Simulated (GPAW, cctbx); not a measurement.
## How far are the atoms of GaPt3 from free atoms?

Question: by how much does bonding change the X-ray structure factors of GaPt3, and what does a routine refinement make of it?

The structure was built from the Cu3Au structure type, with a starting volume within about 10 % of a database entry's, and then relaxed; it need not be the stable form. All numbers below are calculated.

## Step 1: Relax the structure

The density hangs on the geometry, so cell and atoms are relaxed first, with the symmetry held. The cutoff is set higher than for the density because stress converges slowly with plane waves.

Settings: GPAW 26.7.0, PBE, 570 eV, 5×5×5 k-points, Fermi–Dirac width 0.1 eV, BFGS to 0.03 eV/Å.

```text
cell
1.0
     3.859390228    0.000000000    0.000000000
     0.000000000    3.859390228    0.000000000
     0.000000000    0.000000000    3.859390228
Ga Pt
1 3
Direct
0.000000000 0.000000000 0.000000000
0.000000000 0.500000000 0.500000000
0.500000000 0.000000000 0.500000000
0.500000000 0.500000000 0.000000000
```

```console
$ OMP_NUM_THREADS=1 mpirun -n 4 gpaw python run.py > gpaw.log
```

```text
BFGS:    0      -23.833804        1.462867
BFGS:    1      -23.913591        1.078676
BFGS:    2      -24.015572        0.097065
BFGS:    3      -24.016548        0.008036
cell  3.9426 3.9426 3.9426  90.00 90.00 90.00
volume 61.286 A^3, largest force 0.000 eV/A, largest stress 0.08 GPa
```

After 3 steps the volume has changed by +6.6 % and the energy by -0.183 eV; the largest stress left is 0.08 GPa. It took 34 s on 4 cores of Arm Neoverse N1 (shared host), peak memory 0.73 GiB.

Relaxed structure: Pm-3m (no. 221), a = 3.9426 Å, b = 3.9426 Å, c = 3.9426 Å, α = 90.00°, β = 90.00°, γ = 90.00°.

```
atom  mult.  x    y    z
 Pt1      3  0  1/2  1/2
 Ga1      1  0    0    0
```

## Step 2: The all-electron density

X-rays see the whole electron density, so the PAW density is rebuilt with its core regions. Subtracting spherical free atoms from the same code cancels the cores and leaves the deformation density Δρ, the part due to bonding.

Settings: PBE, 450 eV, 6×6×6 k-points, Fermi–Dirac width 0.1 eV; primitive cell of 4 atoms.

```console
$ OMP_NUM_THREADS=1 mpirun -n 4 gpaw python run.py > gpaw.log
```

```text
|iter:   1|       0s |  -25.366477 | +0.25 |       |
|iter:   2|       1s |  -25.083641 | -2.09 | -1.15 |
|iter:   3|       1s |  -24.085683 | -1.20 | -1.18 |
...
|iter:   8|       4s |  -23.956964c| -6.56 | -3.97 |
|iter:   9|       5s |  -23.956968c| -7.14 | -4.42c|
|iter:  10|       5s |  -23.956968c| -7.98c| -5.35c|
```

```text
grid (40, 40, 40)  electrons 265.000  moved by bonding 1.072 e
deformation density beyond 0.5 A of the nuclei: max 0.188, min -0.261 e/A^3
atom        x       y       z   Voronoi charge  moment
Pt1    0.0000  0.5000  0.5000     -0.015       0.00
Pt2    0.5000  0.0000  0.5000     -0.015       0.00
Pt3    0.5000  0.5000  0.0000     -0.015       0.00
Ga4    0.0000  0.0000  0.0000      0.045       0.00
mean inner potential of superposed free atoms 30.966 V
total magnetic moment 0.000 muB
```

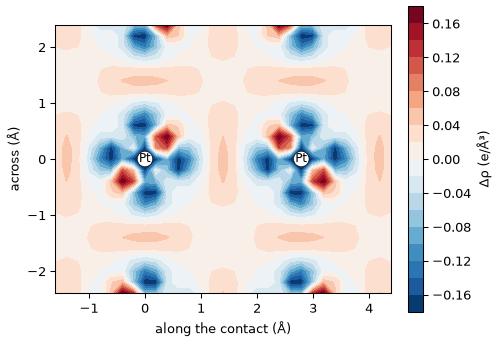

Deformation density in a plane through the shortest contact of the Pt atom at the origin; red gains electrons, blue loses them.

Pt gains most (-0.01 e) and Ga loses most (+0.04 e), as electronegativity suggests. Along the shortest contact from the Pt atom at the map's origin, Pt–Pt at 2.79 Å, Δρ is +0.05 e/Å³ at the midpoint: little piles up between the atoms, as is usual in a metallic crystal, which this run finds. At the midpoints of other shortest contacts it is +0.03 (Pt–Ga, 2.79 Å) e/Å³. Point values carry grid noise of about 0.01 e/Å³. The run needed 10 iterations, 14 s.

## Step 3: From the density to structure factors

The Fourier components of Δρ, added to those of the free atoms, give the static X-ray structure factors; the Mott–Bethe relation turns them into the Fourier components V of the potential that fast electrons feel.

```text
static structure factors of the conventional cell: F in electrons, V (Mott-Bethe) in volts
   h  k  l      d  |F| table  |F| free   |F| DFT   change   |V| free  |V| DFT  change %
   0  1  0  3.9426    44.505    44.419    44.403   -0.015     3.001    3.019      0.6
   0  1  1  2.7878    42.284    42.242    42.208   -0.035     2.766    2.786      0.7
   1  1  1  2.2763   218.348   218.172   217.617   -0.555    18.147   18.362      1.2
   0  2  0  1.9713   209.218   208.962   208.481   -0.481    16.287   16.427      0.9
   0  2  1  1.7632    37.755    37.794    37.771   -0.023     2.141    2.146      0.2
   1  2  1  1.6096    36.706    36.741    36.633   -0.107     1.988    2.009      1.0
   0  2  2  1.3939   183.214   182.950   182.996    0.045    11.924   11.917     -0.1
   1  2  2  1.3142    34.263    34.298    34.231   -0.067     1.641    1.649      0.5
   0  3  0  1.3142    34.263    34.298    34.180   -0.118     1.641    1.656      0.9
   0  3  1  1.2468    33.610    33.651    33.673    0.022     1.552    1.549     -0.2
   1  3  1  1.1887   169.616   169.514   169.686    0.172    10.092   10.074     -0.2
   2  2  2  1.1381   165.783   165.723   165.818    0.095     9.618    9.609     -0.1
   0  3  2  1.0935    31.973    32.028    32.013   -0.014     1.339    1.340      0.1
   1  3  2  1.0537    31.510    31.566    31.593    0.027     1.282    1.279     -0.2
```

The largest X-ray change is -0.56 e on 111, 0.3 % of |F|. For electrons V goes as (Z − F)/g², so a change of F counts against Z − F, which is small at low angle and wherever the atoms' terms cancel: |V| of 111 moves by +1.2 % (18.15 to 18.36 V) against -0.3 % in |F|. The tabulated Hartree–Fock atoms differ from the free DFT atoms by up to 0.26 e, so the choice of reference atom matters too.

## Step 4: Refining ordinary atoms against data with bonding

Routine crystallography fits spherical atoms. To see the bias, intensities are simulated from tabulated atoms plus the DFT change ΔF, so that bonding alone can misfit (2800 reflections of the full sphere, merged to the counts below, to 0.45 Å, 1 % proportional noise plus counting noise, assumed isotropic U as listed, Δρ smeared by the mean U) and refined with cctbx over different ranges.

```
                    range  data      R1  GooF  U Pt1 (true 0.0053)  U Ga1 (true 0.0076)  largest shift (Å)  Δρ max, min (e/Å³)
                 all data   101  0.0021  0.96               0.0053               0.0076             0.0000         0.29, -0.31
 low resolution, d > 0.84    23  0.0017  0.79               0.0053               0.0076             0.0000         0.24, -0.16
     high order, d < 0.75    71  0.0021  0.91               0.0053               0.0076             0.0000         0.21, -0.41
occupancies free, d > 0.7    33  0.0020  1.05               0.0053               0.0075             0.0000         0.23, -0.23
```

With all data GooF is 0.96, so at this noise the bonding hardly shows; the top residual peak, near noise level, lies 1.28 Å from Pt and 1.59 Å from Ga, between them. No U is off by more than 3 s.u. at low resolution. Symmetry fixes every coordinate, so the shifts are zero by construction. With Pt1 held at 1 and the scale free, the other occupancies refine to Ga1 0.999(0.003), within three s.u. of full.

## Step 5: Answer

Bonding moves 1.07 e in the primitive cell of GaPt3 and changes the structure factors of the conventional cell in the table above by at most 0.56 e (111, 0.3 %), and among reflections above 2 % of the strongest by up to 0.3 % (030). The shortest bond, Pt–Pt, has Δρ = +0.05 e/Å³ at its midpoint, with no localised bond charge. With all data GooF is 0.96, so at this noise the bonding hardly shows. Limits: static density, frozen cores, no spin–orbit coupling.

[Outputs are excerpts: Python notices, other lines and further rows are left out; steps that failed or that the build refused (PBEsol, TPSS) are not shown.]

[Logs are printed without paths, hosts, clocks, repeated set-up lines and the standing remarks that a program may print on its own settings, such as how far it seeks lower states.]
